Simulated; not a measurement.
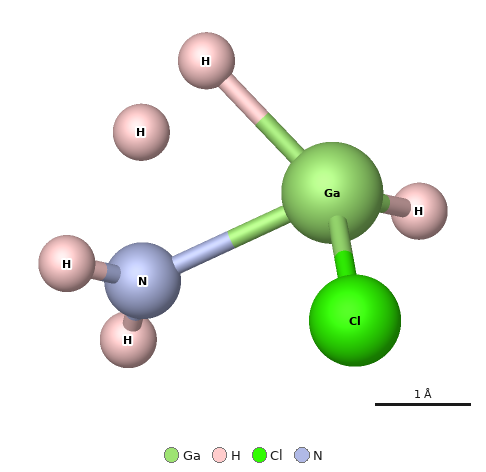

Fig. 1: The starting structure (ball-and-stick view, seen at a tilt). Sticks mark near contacts. Bond lengths as drawn: Cl–Ga 2.24 Å, Ga–H 1.57 to 1.92 Å, Ga–N 2.23 Å and H–N 1.06 Å.

Geometry relaxation of GaNH₅Cl

GaNH₅Cl, computed with RHF/def2-SVP.

The input holds or restrains some coordinates. It belongs to a series of runs on one base structure; here: pulled along the bonds that form and break, towards end B.

### Output
```
The last accepted step is kept in [file] (removed where the run ends without a failure and the disk answers)
Engine: dft, aarch64-unknown-linux-gnu
Functional definition: HF
  exchange = exact_x
  correlation = 0
944 factors; integrals over basis functions are off by at most 2.7e-4 eV
mean field evaluation 1: about -66381.2841 eV, gradient 3.5e1 eV
mean field evaluation 2: about -66381.3155 eV, gradient 3.5e1 eV
mean field evaluation 4: about -66384.5601 eV, gradient 2.9e0 eV
mean field evaluation 8: about -66384.5991 eV, gradient 1.8e-1 eV
mean field -66384.59948862 eV, -2439.5890341092 hartree, gradient 7.0e-5 eV, S^2 0.000000; 0 other end points of the search recorded, 0 dependent functions left out
the calculation of the forces begins
reference -66384.59948862 eV, -2439.5890341092 hartree; 30, 30 occupied and 59, 59 virtual orbitals, 944 factors
relax step   1: F+E_penalty+E_count = -66384.59948862 eV  Δ(F+E_penalty+E_count) = +0.000e0 eV  max|allowed force component| = 3.654e0 eV/Å  E_restraint = 21.31550574 eV  max|allowed force component, restraints' pulls added| = 2.483e1 eV/Å  Δτ_max = 0.0000 Å  (37 SCF iters, accepted)
  distance Ga 0 - N 4 = 2.2300 Å
  distance H 7 - H 1 = 1.0342 Å
  distance Ga 0 - H 1 = 1.9200 Å
  distance H 7 - N 4 = 1.5755 Å
these checks for a lower state are left out or cut short: starts, cluster_reference, orbital_swaps, neighbouring_geometries, increment
944 factors; integrals over basis functions are off by at most 3.2e-4 eV
mean field evaluation 16: about -66385.4035 eV, gradient 3.2e-1 eV
mean field -66385.40372289 eV, -2439.6185891735 hartree, gradient 2.2e-5 eV, S^2 0.000000; 0 other end points of the search recorded, 0 dependent functions left out
[... from here on the field's lines of each further geometry are left out, up to the last ...]
relax step   2: F+E_penalty+E_count = -66385.40372289 eV  Δ(F+E_penalty+E_count) = -8.042e-1 eV  max|allowed force component| = 4.895e0 eV/Å  E_restraint = 7.93422637 eV  max|allowed force component, restraints' pulls added| = 1.546e1 eV/Å  Δτ_max = 0.1949 Å  (41 SCF iters, accepted)
relax step   3: F+E_penalty+E_count = -66386.32946154 eV  Δ(F+E_penalty+E_count) = -9.257e-1 eV  max|allowed force component| = 4.344e0 eV/Å  E_restraint = 1.52577332 eV  max|allowed force component, restraints' pulls added| = 8.225e0 eV/Å  Δτ_max = 0.1949 Å  (34 SCF iters, accepted)
relax step   4: F+E_penalty+E_count = -66387.21837631 eV  Δ(F+E_penalty+E_count) = -8.889e-1 eV  max|allowed force component| = 2.608e0 eV/Å  E_restraint = 0.04777538 eV  max|allowed force component, restraints' pulls added| = 1.844e0 eV/Å  Δτ_max = 0.1946 Å  (32 SCF iters, accepted)
relax step   5: F+E_penalty+E_count = -66387.63010175 eV  Δ(F+E_penalty+E_count) = -4.117e-1 eV  max|allowed force component| = 1.987e0 eV/Å  E_restraint = 0.07178777 eV  max|allowed force component, restraints' pulls added| = 7.949e-1 eV/Å  Δτ_max = 0.1972 Å  (31 SCF iters, accepted)
relax step   6: F+E_penalty+E_count = -66387.73886058 eV  Δ(F+E_penalty+E_count) = -1.088e-1 eV  max|allowed force component| = 1.723e0 eV/Å  E_restraint = 0.08721497 eV  max|allowed force component, restraints' pulls added| = 1.287e0 eV/Å  Δτ_max = 0.1994 Å  (32 SCF iters, accepted)
relax step   7: F+E_penalty+E_count = -66387.80866015 eV  Δ(F+E_penalty+E_count) = -6.980e-2 eV  max|allowed force component| = 1.618e0 eV/Å  E_restraint = 0.08991822 eV  max|allowed force component, restraints' pulls added| = 6.972e-1 eV/Å  Δτ_max = 0.1710 Å  (32 SCF iters, accepted)
relax step   8: F+E_penalty+E_count = -66387.84726302 eV  Δ(F+E_penalty+E_count) = -3.860e-2 eV  max|allowed force component| = 1.627e0 eV/Å  E_restraint = 0.08654646 eV  max|allowed force component, restraints' pulls added| = 3.295e-1 eV/Å  Δτ_max = 0.2000 Å  (32 SCF iters, accepted)
relax step   9: F+E_penalty+E_count = -66387.84805681 eV  Δ(F+E_penalty+E_count) = -7.938e-4 eV  max|allowed force component| = 1.616e0 eV/Å  E_restraint = 0.08332366 eV  max|allowed force component, restraints' pulls added| = 1.543e-1 eV/Å  Δτ_max = 0.0954 Å  (32 SCF iters, accepted)
the calculation of the forces begins
reference -66387.84844785 eV, -2439.7084311585 hartree; 30, 30 occupied and 59, 59 virtual orbitals, 944 factors
relax step  10: F+E_penalty+E_count = -66387.84844785 eV  Δ(F+E_penalty+E_count) = -3.910e-4 eV  max|allowed force component| = 1.598e0 eV/Å  E_restraint = 0.08096326 eV  max|allowed force component, restraints' pulls added| = 5.486e-2 eV/Å  Δτ_max = 0.0561 Å  (33 SCF iters, accepted)
```

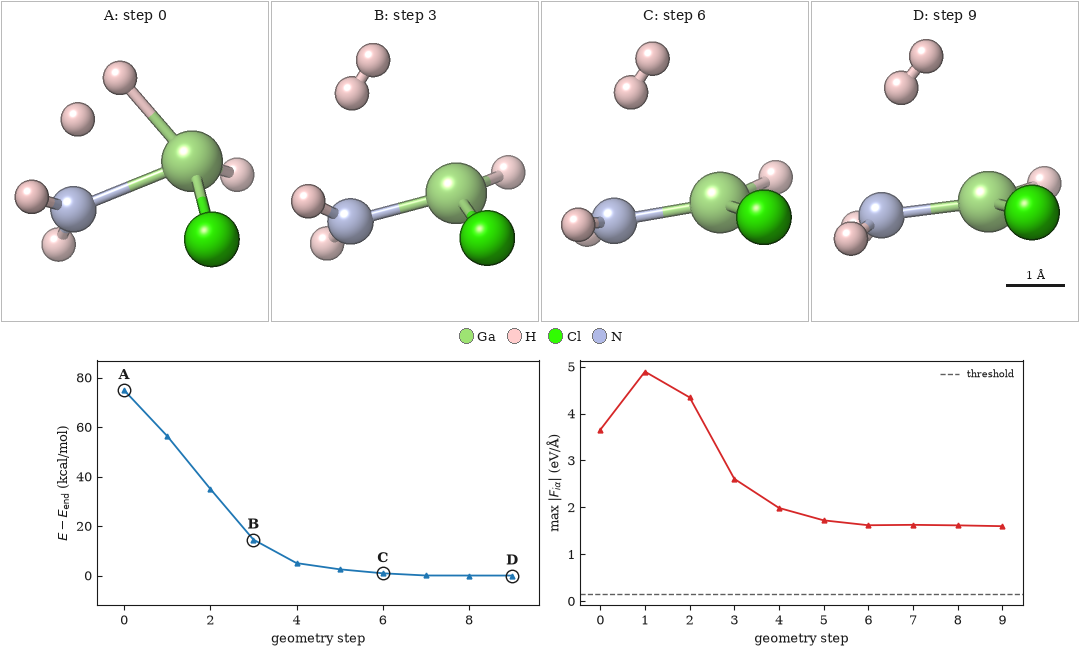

Fig. 2: Frames of the restrained relaxation (ball-and-stick view, seen at a tilt) above the curves, on which the letters mark them (the first geometry is step 0 here and step 1 in the log).

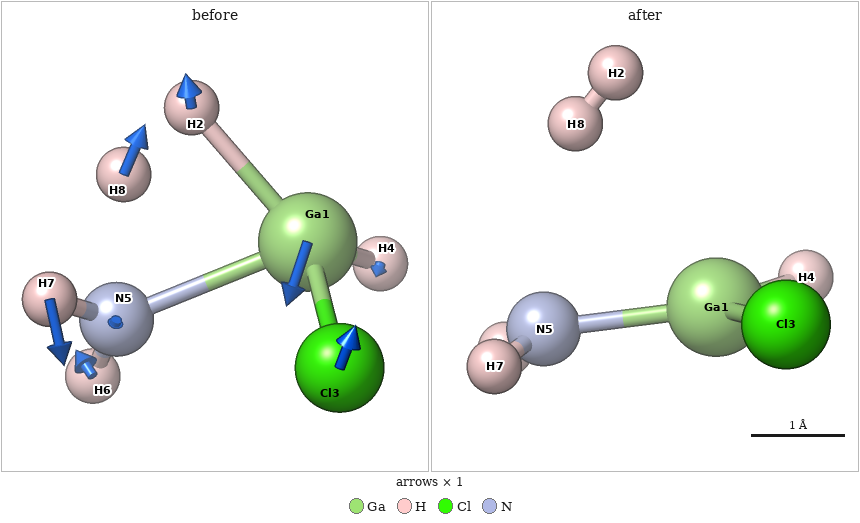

Fig. 3: Before (left) and after (right) the restrained relaxation, at one scale (ball-and-stick view, seen at a tilt). The blue arrows give the displacements, at true length. Over 9 geometry steps the energy falls by 74.9 kcal/mol. Largest force component: 3.7 eV/Å at the start, 1.6 eV/Å at the end. The largest moves after the best rigid fit, 0.75 Å, are those of Ga1 and H7. Largest moves by element: H 0.75 Å, Ga 0.75 Å, Cl 0.53 Å, N 0.15 Å. Among the contacts that change: Ga1–H2 1.920 → 2.773 Å, Ga1–N5 2.230 → 1.883 Å, H2–H8 1.034 → 0.714 Å, Ga1–Cl3 2.240 → 2.163 Å. New bonds form: H2–H8 (1.03 → 0.71 Å). Among the angles that change: Cl3–Ga1–N5 88.6° → 115.1°, H4–Ga1–N5 109.9° → 124.6°, H6–N5–H7 120.0° → 110.6°. (Atoms are counted from 1 in the order of the input.)

```
  distance Ga 0 - N 4 = 1.8825 Å
  distance H 7 - H 1 = 0.7140 Å
  distance Ga 0 - H 1 = 2.7732 Å
  distance H 7 - N 4 = 2.2749 Å
944 factors; integrals over basis functions are off by at most 4.4e-4 eV
mean field -66387.84844785 eV, -2439.7084311585 hartree, gradient 1.9e-5 eV, S^2 0.000000; 1 other end points of the search recorded, 0 dependent functions left out
the calculation of the forces begins
reference -66387.84844785 eV, -2439.7084311585 hartree; 30, 30 occupied and 59, 59 virtual orbitals, 944 factors
Total energy: -66387.84844785 eV, -2439.7084311585 hartree
Atom 0 at     0.140480    -0.614144    -0.379367 Å, force     0.147346    -1.221709     0.660661 eV/Å
Atom 1 at     0.037346     0.200283     2.269590 Å, force    -0.221902     1.598492     0.437623 eV/Å
Atom 2 at     1.942856     0.482263    -0.855605 Å, force     0.014390    -0.000141    -0.007026 eV/Å
Atom 3 at    -1.244326    -0.088515    -0.847650 Å, force     0.023726     0.002893     0.009897 eV/Å
Atom 4 at     0.402914    -2.184550     0.625034 Å, force    -0.115649     0.852693    -1.055537 eV/Å
Atom 5 at    -0.293189    -2.905214     0.657744 Å, force    -0.006925     0.007269    -0.006431 eV/Å
Atom 6 at     1.321616    -2.576239     0.714914 Å, force     0.003599    -0.005137     0.007239 eV/Å
Atom 7 at     0.131103    -0.491484     2.119940 Å, force     0.155415    -1.234360    -0.046426 eV/Å
Dipole moment:    -0.327761    -0.398731     0.029735 e Å
```

### Trajectory as extended XYZ (Å, eV, eV/Å), 10 frames, from step=1 to step=10
```
8
Properties=species:S:1:pos:R:3:forces:R:3 step=1 energy=-66384.59949
Ga    0.0000    0.0000    0.0000    1.7422  -3.6541   0.2048
H     0.0000    0.0000    1.9200    0.4717  -0.1564  -0.3152
Cl    1.9398    0.0000   -1.1200   -0.6436   1.0646   0.4141
H    -1.3596    0.0000   -0.7850    0.1225   0.5215   0.5445
N     0.4690   -2.0636    0.7032   -0.7204   1.4671   1.7645
H    -0.0981   -2.8860    0.3487    1.5688   1.3801   1.5722
H     1.2591   -2.2221    1.3918   -1.2206  -0.7439  -2.2759
H     0.2286   -1.0059    1.8459   -1.3206   0.1210  -1.9091
8
Properties=species:S:1:pos:R:3:forces:R:3 step=2 energy=-66385.40372
Ga    0.0309   -0.1150   -0.1485    1.4690  -4.8945   0.3832
H     0.0174   -0.0519    2.1070    0.3415  -0.6817   0.1328
Cl    1.9471    0.0124   -1.1260    0.1599   1.2593  -0.0703
H    -1.3652    0.0051   -0.7848   -0.2165   0.7143   0.3758
N     0.4849   -2.0658    0.6082   -0.1877   1.1789   0.7060
H    -0.0910   -2.8833    0.3589    1.0173   0.7526   0.6747
H     1.2378   -2.2269    1.3558   -1.8683  -0.0698  -2.2900
H     0.1769   -0.8520    1.9340   -0.7151   1.7410   0.0878
8
Properties=species:S:1:pos:R:3:forces:R:3 step=3 energy=-66386.32946
Ga    0.0623   -0.2641   -0.2700    0.3970  -4.3445   0.6155
H     0.0168   -0.0648    2.2417   -0.4455   2.6287   1.0466
Cl    1.9596    0.0366   -1.1329    0.8760   1.3067  -0.4622
H    -1.3704    0.0200   -0.7777    0.0132   0.5732   0.2553
N     0.5011   -2.0774    0.5076    0.7219   1.3576   1.1147
H    -0.0839   -2.8824    0.3573    0.1365   0.0955   0.3273
H     1.2002   -2.2205    1.3181   -1.9486   0.2252  -2.5171
H     0.1530   -0.7250    2.0604    0.2495  -1.8422  -0.3801
8
Properties=species:S:1:pos:R:3:forces:R:3 step=4 energy=-66387.21838
Ga    0.0830   -0.4358   -0.3591    0.3192  -2.2908   0.2334
H     0.0098   -0.0199    2.3483   -0.4527   2.6082   1.0170
Cl    1.9975    0.1145   -1.1558    0.1914   0.8812  -0.1758
H    -1.3593    0.0434   -0.7642    0.4392   0.1595   0.1688
N     0.5030   -2.0992    0.4621    0.2425   0.7062   0.5673
H    -0.0966   -2.8944    0.3775   -0.1360  -0.1104   0.2182
H     1.1671   -2.2173    1.2524   -0.9267   0.1470  -1.5325
H     0.1343   -0.6690    2.1435    0.3230  -2.1008  -0.4965
8
Properties=species:S:1:pos:R:3:forces:R:3 step=5 energy=-66387.63010
Ga    0.1200   -0.5413   -0.4014    0.9068  -1.5600   0.3998
H     0.0162    0.0409    2.3278   -0.2180   1.9873   0.6952
Cl    1.9835    0.3110   -1.1647   -0.3354   0.1254   0.1914
H    -1.2591    0.0556   -0.7370   -0.1239   0.1132  -0.0671
N     0.4459   -2.1643    0.4989    0.1914   0.9455  -0.3089
H    -0.1681   -2.9527    0.4663   -0.0555  -0.0273   0.1399
H     1.2023   -2.2920    1.1692   -0.4969  -0.0250  -0.7949
H     0.0982   -0.6349    2.1455    0.1316  -1.5591  -0.2553
8
Properties=species:S:1:pos:R:3:forces:R:3 step=6 energy=-66387.73886
Ga    0.1420   -0.5746   -0.3981    0.4035  -1.3799   0.4928
H     0.0234    0.0921    2.3051   -0.0812   1.7229   0.5846
Cl    1.9648    0.3754   -1.0996   -0.0892   0.0436   0.1308
H    -1.2321    0.0496   -0.7439   -0.0442  -0.0147  -0.0366
N     0.4175   -2.1828    0.5345    1.0133   0.7762  -0.1852
H    -0.2234   -2.9526    0.5519    0.0608   0.0342   0.0882
H     1.3038   -2.3888    1.0275   -1.2871   0.1426  -0.9165
H     0.0427   -0.5960    2.1272    0.0242  -1.3249  -0.1581
8
Properties=species:S:1:pos:R:3:forces:R:3 step=7 energy=-66387.80866
Ga    0.1321   -0.6055   -0.4092    0.3444  -1.2825   0.6601
H     0.0353    0.1221    2.2749   -0.1900   1.6185   0.5958
Cl    1.9481    0.4488   -0.9460   -0.0330  -0.0063   0.0343
H    -1.2439    0.0026   -0.7787   -0.0405  -0.0622  -0.0681
N     0.4138   -2.2106    0.5239    0.3704   0.8269  -0.6558
H    -0.2761   -2.9281    0.6483    0.1207   0.0792   0.0276
H     1.3131   -2.4552    0.9330   -0.6972   0.0731  -0.4534
H     0.1165   -0.5517    2.0584    0.1252  -1.2467  -0.1408
8
Properties=species:S:1:pos:R:3:forces:R:3 step=8 energy=-66387.84726
Ga    0.1361   -0.6173   -0.4058    0.1726  -1.2068   0.7507
H     0.0516    0.1774    2.2531   -0.1858   1.6271   0.4712
Cl    1.9404    0.4904   -0.8528    0.0072  -0.0289  -0.0233
H    -1.2452   -0.0592   -0.8395    0.0002  -0.0320  -0.0376
N     0.3987   -2.1892    0.5880    0.1649   0.7909  -0.9724
H    -0.2867   -2.9089    0.6976   -0.1432  -0.0120  -0.0585
H     1.3203   -2.5541    0.7593   -0.1358   0.1029  -0.0749
H     0.1236   -0.5166    2.1046    0.1199  -1.2412  -0.0553
8
Properties=species:S:1:pos:R:3:forces:R:3 step=9 energy=-66387.84806
Ga    0.1345   -0.6235   -0.3753    0.2474  -1.1249   0.6815
H     0.0430    0.2095    2.2699   -0.2102   1.6160   0.4243
Cl    1.9378    0.4669   -0.8619    0.0287   0.0212  -0.0169
H    -1.2453   -0.0870   -0.8333   -0.0366  -0.0001  -0.0206
N     0.4006   -2.1850    0.6385   -0.1622   0.9556  -1.0897
H    -0.2869   -2.9109    0.6023   -0.0258  -0.1543   0.0661
H     1.3227   -2.5642    0.7397    0.0125  -0.0565  -0.0040
H     0.1325   -0.4834    2.1248    0.1462  -1.2572  -0.0407
8
Properties=species:S:1:pos:R:3:forces:R:3 step=10 energy=-66387.84845
Ga    0.1405   -0.6141   -0.3794    0.1473  -1.2217   0.6607
H     0.0373    0.2003    2.2696   -0.2219   1.5985   0.4376
Cl    1.9429    0.4823   -0.8556    0.0144  -0.0001  -0.0070
H    -1.2443   -0.0885   -0.8477    0.0237   0.0029   0.0099
N     0.4029   -2.1846    0.6250   -0.1156   0.8527  -1.0555
H    -0.2932   -2.9052    0.6577   -0.0069   0.0073  -0.0064
H     1.3216   -2.5762    0.7149    0.0036  -0.0051   0.0072
H     0.1311   -0.4915    2.1199    0.1554  -1.2344  -0.0464
```

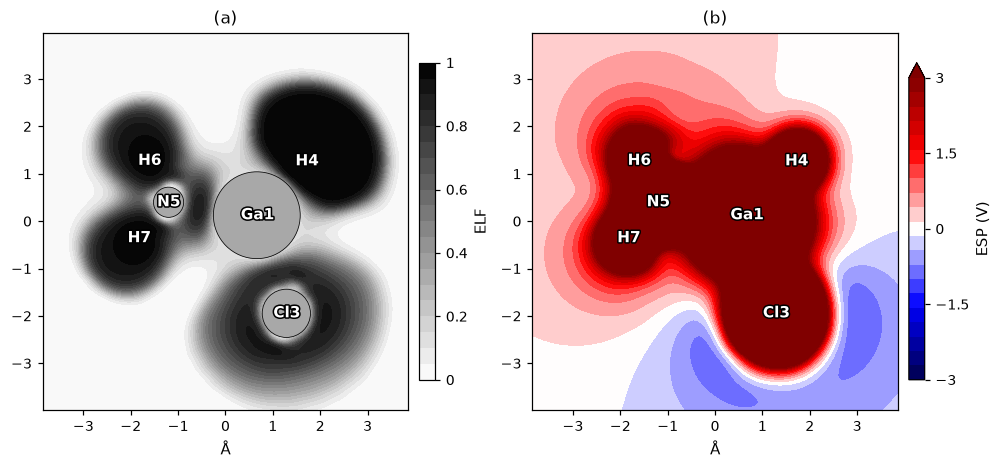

Fig. 4: (a) ELF; (b) electrostatic potential on the plane of atoms Cl3, Ga1 and H4. Grey discs, where drawn, cover atomic cores. Ga–N (1.88 Å): the ELF peaks at about 0.90 in the valence shell of N, 0.6 Å from its nucleus, and is about 0.40 at the midpoint. Ga–Cl (2.16 Å): the ELF peaks at about 0.85 in the valence shell of Cl, 0.8 Å from its nucleus, and is about 0.60 at the midpoint. Ga–H (1.55 Å): the ELF climbs to about 1 towards the hydrogen.

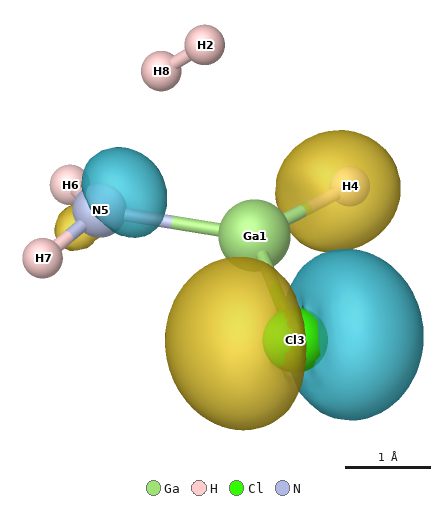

Fig. 5: One frontier orbital at ±0.15 Å⁻³ᐟ² (yellow and cyan are the two phases), seen at a tilt. The HOMO−1, at −11.87 eV.

This output came from the following input.

### Input
```yaml
crystal:
  periodic: [false, false, false]
  atoms:
    - { symbol: Ga, position_ang: [0.0, 0.0, 0.0] }
    - { symbol: H, position_ang: [0.0, 0.0, 1.92] }
    - { symbol: Cl, position_ang: [1.9398, 0.0, -1.12] }
    - { symbol: H, position_ang: [-1.3596, 0.0, -0.785] }
    - { symbol: "N", position_ang: [0.469, -2.0636, 0.7032] }
    - { symbol: H, position_ang: [-0.0981, -2.886, 0.3487] }
    - { symbol: H, position_ang: [1.2591, -2.2221, 1.3918] }
    - { symbol: H, position_ang: [0.2286, -1.0059, 1.8459] }
basis:
  gaussian: { orbitals: def2-SVP }
hamiltonian:
  xc: hf
relax:
  f_tol: 0.15
  max_steps: 25
  restrain:
    - { distance: [0, 4], at: 1.93, k: 30.0 }
    - { distance: [7, 1], at: 0.66, k: 30.0 }
    - { distance: [0, 1], at: 2.77, k: 30.0 }
    - { distance: [7, 4], at: 2.26, k: 30.0 }
output:
  orbitals: {}
```

Run as:
```bash
dft run input.yaml --threads 1 --pin off --max-ram 2048MiB --backend cpu --events-out ev --progress --plain --runs-dir out
```

### Results in brief

| quantity | value |
| --- | --- |
| outcome | converged under the restraints of the input |
| total energy | −66387.8484 eV |
| mean-field energy | −66387.8484 eV |
| largest force (length of the vector) at the end, held atoms and coordinates included | 1.672 eV/Å |
| hardware | 1 thread of Arm Neoverse V1, 24 GiB of memory available, shared host |
| wall time | 21 s |
| peak memory | 0.17 GiB |
